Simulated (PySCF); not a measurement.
Excited-state calculation of C6H8N2

The run: excited-state calculation of C6H8N2 (4-(aminomethyl)pyridine). Method and program: TDDFT PBE0/def2-SVPD, vertical, gas phase, core orbitals frozen in the response (PySCF 2.14.0).

The geometry comes from this level: GFN2-xTB.

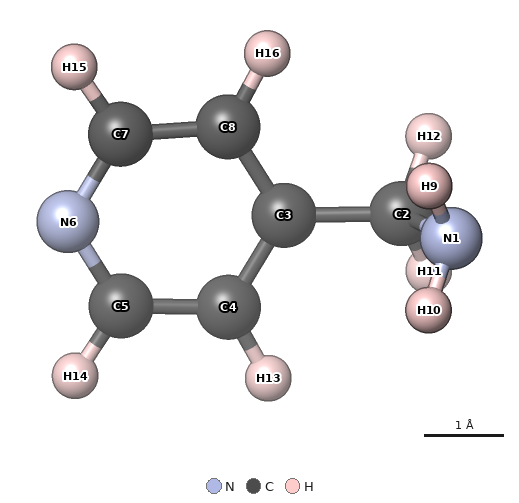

Fig. 1: The input geometry (ball-and-stick view, seen at a tilt; atoms are numbered from 1 in the order of the input).

The input:
```
{"job": {"kind": "uv", "xc": "PBE0", "basis": "def2-SVPD", "nstates": 6, "ntriplets": 2}, "charge": 0, "multiplicity": 1}
N     -2.442301     0.055502    -0.576668
C     -1.594015    -0.563328     0.435005
C     -0.135959    -0.216104     0.264179
C      0.690831    -0.970389    -0.561991
C      2.002936    -0.564680    -0.744177
N      2.519354     0.511608    -0.176069
C      1.735064     1.231953     0.607279
C      0.409089     0.917811     0.857497
H     -2.359673     1.066348    -0.533524
H     -2.150581    -0.236748    -1.503978
H     -1.734054    -1.645641     0.365046
H     -1.949842    -0.228642     1.413160
H      0.317502    -1.860471    -1.047392
H      2.678041    -1.129121    -1.374349
H      2.195697     2.102369     1.056648
H     -0.189688     1.538478     1.507921
```

The first line tells a small driver script what to run in PySCF; the rest is the geometry in Å.

Hardware: 1 CPU thread, shared host.

Launch command:
```bash
OMP_NUM_THREADS=1 python <driver script> task.json out
```

The program's output:
```
coarse grid: 13600 points
cycle   1  E = -342.2333727272  dE =  1.265e+00  |g| = 3.935e-01  |ddm| = 9.485e+00
cycle   2  E = -342.2234413883  dE =  9.931e-03  |g| = 4.730e-01  |ddm| = 5.026e+00
cycle   3  E = -342.2731539734  dE = -4.971e-02  |g| = 8.070e-02  |ddm| = 3.196e+00
cycle   4  E = -342.2741950253  dE = -1.041e-03  |g| = 4.198e-02  |ddm| = 4.182e-01
cycle   5  E = -342.2746156524  dE = -4.206e-04  |g| = 1.204e-02  |ddm| = 2.496e-01
cycle   6  E = -342.2746526191  dE = -3.697e-05  |g| = 3.529e-03  |ddm| = 5.790e-02
cycle   7  E = -342.2746556825  dE = -3.063e-06  |g| = 4.214e-04  |ddm| = 1.084e-02
final grid: 132208 points
cycle   8  E = -342.3164712723  dE = -4.079e-05  |g| = 7.297e-03  |ddm| = 1.894e-01
cycle   9  E = -342.3164686313  dE =  2.641e-06  |g| = 8.250e-03  |ddm| = 7.855e-02
cycle  10  E = -342.3164851044  dE = -1.647e-05  |g| = 1.003e-03  |ddm| = 3.808e-02
cycle  11  E = -342.3164853184  dE = -2.140e-07  |g| = 2.936e-04  |ddm| = 4.914e-03
cycle  12  E = -342.3164853341  dE = -1.567e-08  |g| = 1.277e-04  |ddm| = 2.087e-03
cycle  13  E = -342.3164853382  dE = -4.134e-09  |g| = 3.389e-05  |ddm| = 6.840e-04
cycle  14  E = -342.3164853385  dE = -2.942e-10  |g| = 4.566e-06  |ddm| = 1.191e-04
```

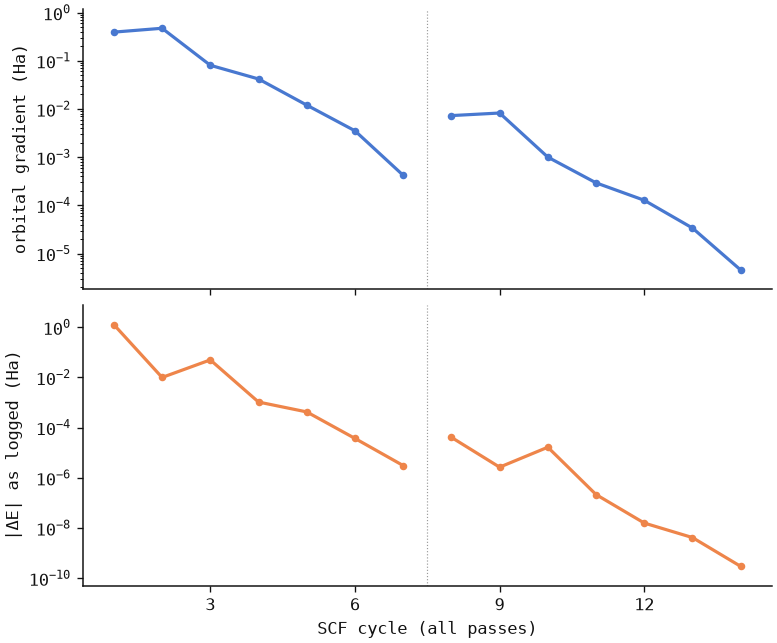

Fig. 2: Convergence of the self-consistent field: orbital gradient and size of the energy change against the SCF cycle. The dotted line marks the change from a coarse to the final integration grid. The first 7 cycles use a coarse grid, the final grid takes over at cycle 8, and the field converges after 14 cycles in all.

```
converged SCF energy = -342.3164853385

Static polarisability (au): isotropic 83.036, principal 57.747 89.016 102.346

Singlet excitations
state   eV       nm        f      main configurations
  1   4.8232    257.1   0.01257   H->L 0.56, H-1->L 0.43
  2   5.0400    246.0   0.00001   H->L+1 0.55, H-1->L+1 0.44
  3   5.3842    230.3   0.06480   H-1->L 0.54, H->L 0.42
  4   5.4957    225.6   0.00489   H-1->L+1 0.38, H-2->L 0.33, H->L+1 0.24
  5   5.9161    209.6   0.03772   H-2->L 0.39, H-3->L+1 0.23, H->L+1 0.20
  6   6.4187    193.2   0.02727   H-2->L+1 0.42, H->L+2 0.27, H-3->L 0.26

Triplet excitations (Tamm-Dancoff, eV): 4.1458 4.2502
```

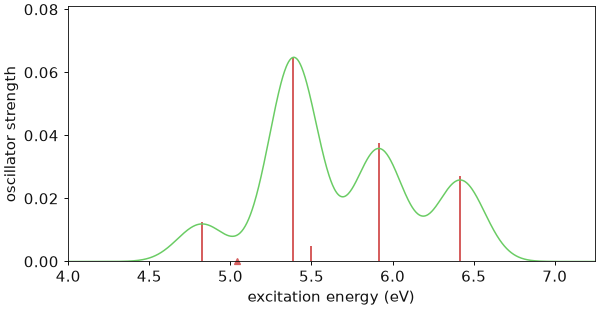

Fig. 3: Computed excitations as sticks (degenerate states added up, dark ones marked on the axis), with a Gaussian envelope of 0.35 eV full width at half maximum, scaled to the tallest. Of the 6 states the lowest lies at 4.82 eV (f = 0.013); the strongest line is at 5.38 eV, or 230 nm (f = 0.065).

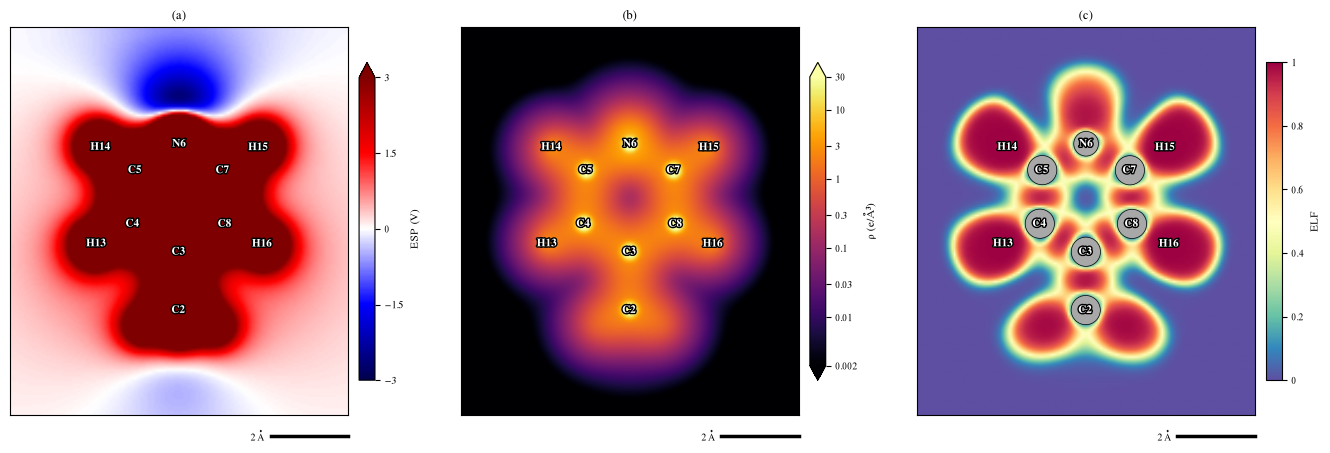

Fig. 4: (a) electrostatic potential; (b) electron density; (c) electron localisation function on the plane of atoms C5, C4 and H13. Grey discs, where drawn, cover atomic cores. Atoms in the plane: C, N and H. C–C (1.39 Å): ρ is about 2.1 e/Å³ halfway; the ELF peaks at about 0.95 between the atoms, which marks a shared electron pair. C–C (1.51 Å): ρ is about 1.7 e/Å³ halfway; the ELF peaks at about 0.95 between the atoms, as expected for localised, shared-pair bonding. C–H (1.08 Å): ρ is about 2 e/Å³ halfway; the ELF climbs to about 1 towards the hydrogen, as it does in any bond to H (a covalent bond by its length).

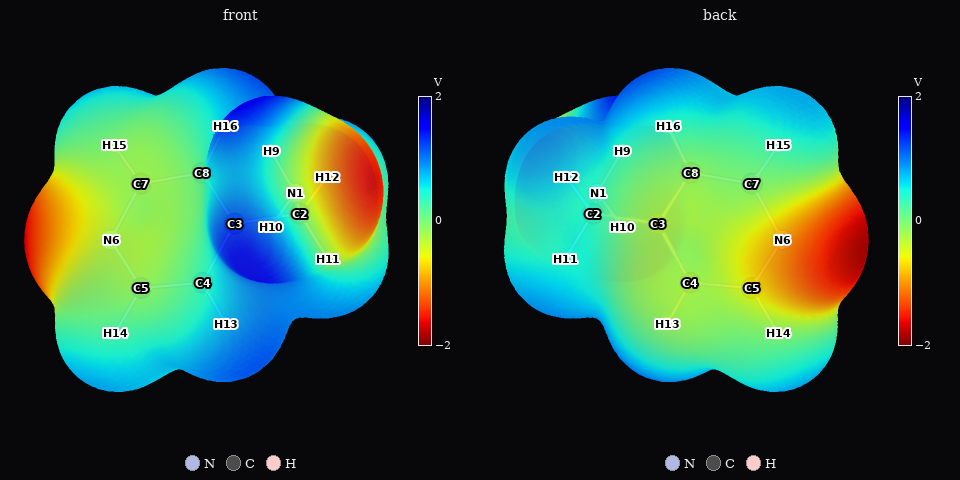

Fig. 5: The molecular electrostatic potential painted on the density surface at 0.002 e/bohr³, seen at a tilt and from behind; the colour scale runs from red (negative) to blue (positive).

Key numbers:

```json
{"quantity": "outcome", "value": "converged"}
{"quantity": "total energy", "value": "−342.316485 hartree"}
{"quantity": "HOMO", "value": "−7.09 eV"}
{"quantity": "LUMO", "value": "−0.85 eV"}
{"quantity": "dipole moment", "value": "1.28 D"}
{"quantity": "mean polarisability", "value": "83.04 a.u."}
{"quantity": "lowest singlet excitation", "value": "4.82 eV"}
{"quantity": "wall time", "value": "46 s"}
{"quantity": "peak memory", "value": "0.86 GiB"}
```

Hardware: one thread of Arm Neoverse V1. The machine was shared with other jobs.
